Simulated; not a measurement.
# C3H8Cl3NTi: what the fields show

Input

```
crystal:
  periodic: [false, false, false]
  atoms:
    - {symbol: C, position_ang: [1.365937, 0.516807, -0.524966]}
    - {symbol: C, position_ang: [0.619665, -0.090295, 0.647887]}
    - {symbol: C, position_ang: [0.798261, -1.600151, 0.708734]}
    - {symbol: N, position_ang: [-0.798806, 0.242085, 0.589133]}
    - {symbol: Ti, position_ang: [-1.923931, 0.955812, -0.666467]}
    - {symbol: Cl, position_ang: [-1.320126, 3.022237, -1.108071]}
    - {symbol: Cl, position_ang: [-1.779004, -0.253438, -2.496548]}
    - {symbol: Cl, position_ang: [-3.926544, 0.863087, 0.207904]}
    - {symbol: H, position_ang: [2.430431, 0.290700, -0.444047]}
    - {symbol: H, position_ang: [1.006836, 0.102864, -1.471232]}
    - {symbol: H, position_ang: [1.248503, 1.601223, -0.552348]}
    - {symbol: H, position_ang: [1.017913, 0.349544, 1.572632]}
    - {symbol: H, position_ang: [0.410722, -2.062371, -0.202238]}
    - {symbol: H, position_ang: [1.856490, -1.854114, 0.804635]}
    - {symbol: H, position_ang: [0.269441, -2.029472, 1.563210]}
    - {symbol: H, position_ang: [-1.298889, -0.077117, 1.415882]}
basis:
  gaussian: {orbitals: def2-TZVPP}
hamiltonian: {xc: pbe0, dispersion: d4}
output: {orbitals: {seedname: orbitals}}
```

Launched as:

```sh
dft run in.yaml --threads 5 --pin off --events-out ev --progress --plain --max-ram 66560MiB --backend cuda --devices 0, --max-vram 37GiB
```

Geometry: PBE0-D4/def2-TZVP.

The calculation used RKS PBE0-D4/def2-TZVPP.

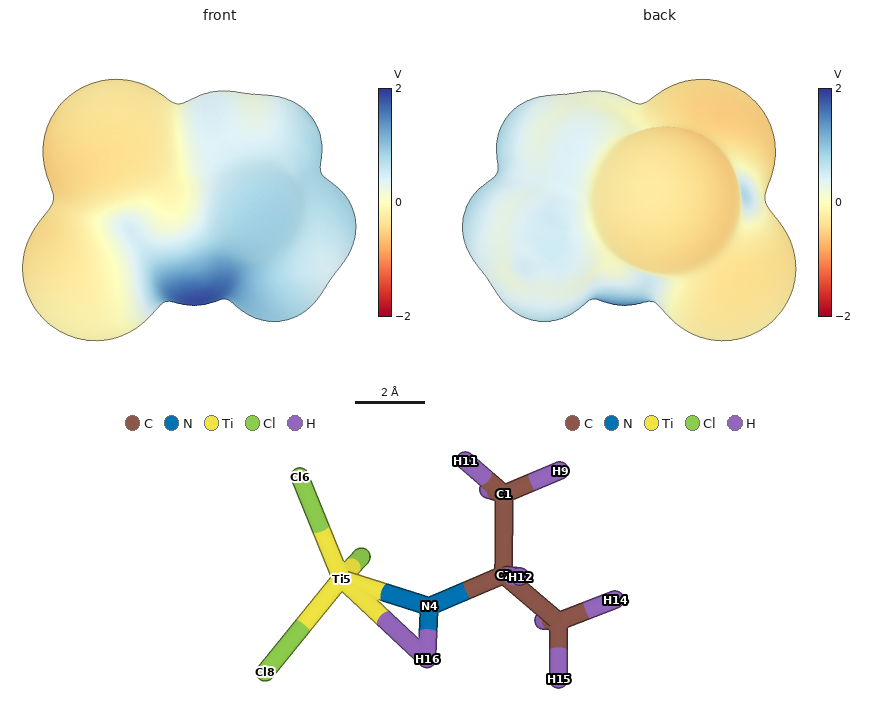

Figure 1. The molecular electrostatic potential painted on the density surface at 0.001 e/bohr³, seen from the front and from behind; red is negative and blue positive. The bare structure is drawn below in the same view.

### Describe the electrostatic potential map.

The most negative region (about −0.5 V) lies over Cl6 and Cl7, the most positive (about +1.8 V) over H16.

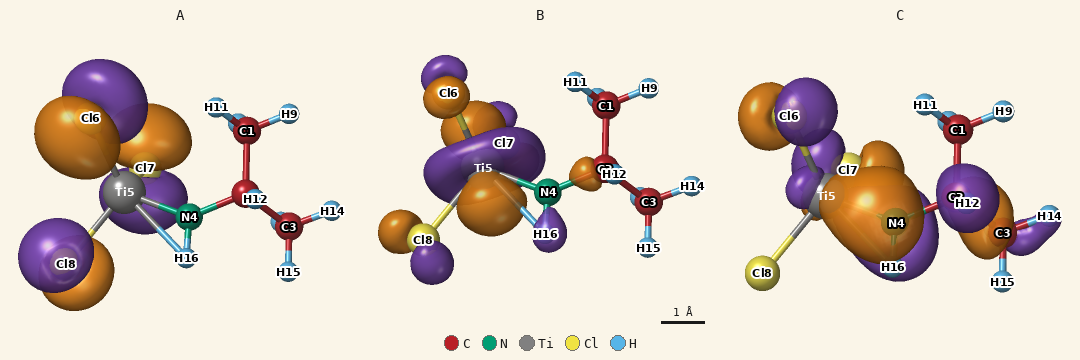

Figure 2. Three frontier orbitals at ±0.1 Å⁻³ᐟ² (orange and purple are the two phases), in no order.

### Order the three orbitals by energy and name them.

A is the HOMO−1 (−8.97 eV). By Hirshfeld shares it lies mainly on Cl6 (about 40 %), Cl7 (about 35 %) and Cl8 (about 20 %); largely a combination of lone pairs on Cl6, Cl7 and Cl8. C is the HOMO (−7.86 eV). Its weight (Hirshfeld) is mainly on N4 (about 40 %), Ti5 (about 10 %), Cl6 (about 10 %), Cl7 (about 10 %) and C2 (about 10 %). B is the LUMO (−2.95 eV). By Hirshfeld shares it lies mainly on Ti5 (about 75 %) and Cl8 (about 5 %).

### What is the HOMO–LUMO gap?

4.91 eV between the orbital energies.

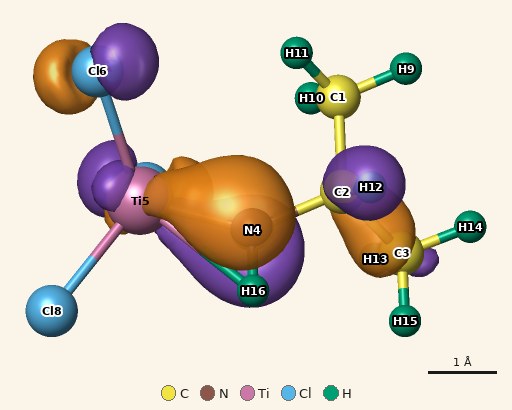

Figure 3. The HOMO at ±0.15 Å⁻³ᐟ² (orange and purple are the two phases), seen across its widest extent.

### What is the character of this orbital?

It lies mainly on N4 (about 40 %), Ti5 (about 10 %), Cl6 (about 10 %), Cl7 (about 10 %) and C2 (about 10 %). Its energy is −7.86 eV.

The PBE0-D4/def2-TZVPP single point behind this (16 atoms in its input) took 12 s (wall time) on one NVIDIA H100 GPU, with 5 threads of AMD EPYC 7R13. The host and GPU were shared, so the time is rough. The program was a development build.
